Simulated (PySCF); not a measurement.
**Single-point calculation, with input and output: PO (charge +1)**

- system: PO (Phosphorus monoxide), charge +1
- method: RPA (SVWN5)/def2-SVP, RKS (PySCF 2.14.0)

The geometry is that of the parent species in another charge or spin state. The geometry comes from this level: PBE0-D4/def2-TZVP.

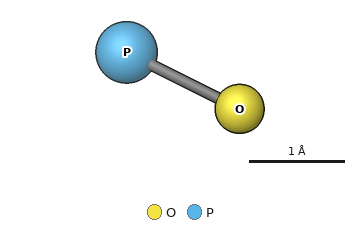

*The input geometry (ball-and-stick view, seen at an oblique angle).*

Input (calc.py):
```python
from pyscf import gto, dft
from pyscf.gw.rpa import RPA

mol = gto.M(
    atom=[
    ('O', (0.000000, -0.000000, -0.009450)),
    ('P', (-0.000000, 0.000000, 1.464540)),
],
    charge=1,
    max_memory=1860,
    basis='def2-svp',
    verbose=3,
)

ks = dft.RKS(mol, xc='svwn')
ks.conv_tol = 1e-10
ks.grids.level = 4
ks.kernel()
if not ks.converged:
    ks = ks.newton().run(ks.mo_coeff, ks.mo_occ)

rpa = RPA(ks, frozen=6)
rpa.kernel()
e_exx = ks.to_hf().energy_tot(ks.make_rdm1())
e_tot = e_exx + rpa.e_corr
print(f'total energy: {e_tot:.8f} hartree')
```

Run on 1 thread of Arm Neoverse V2, 24 GiB of memory available, shared host.

Launch command:
```bash
OMP_NUM_THREADS=1 python calc.py
```

Output:
```
converged SCF energy = -414.268470984994
E(RPA) = -415.268936897485  E_corr = -0.454975498520227  E_hf = -414.813961398965
total energy: -415.51700119 hartree
```

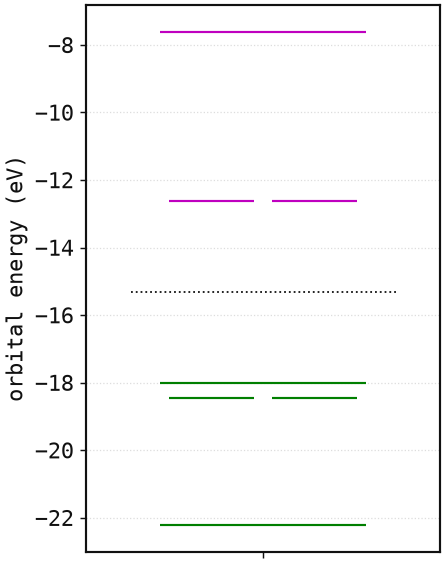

*Orbital energies near the frontier (SCF reference); the dotted line parts filled from empty levels, and levels within 0.02 eV of each other stand side by side.*

Highest filled −18.02 eV, lowest empty −12.63 eV, 5.39 eV apart.

Key numbers:

```csv
quantity,value
outcome,converged
total energy,−415.517001 hartree
SCF energy,−414.268471 hartree
correlation energy,−0.454975 hartree
basis functions,32
HOMO of the SCF reference,−18.02 eV
LUMO of the SCF reference,−12.63 eV
wall time,1.1 s
peak memory,0.14 GiB
```

Remarks:

The record of the run, not the program, notes: dipole of an ion depends on the origin.
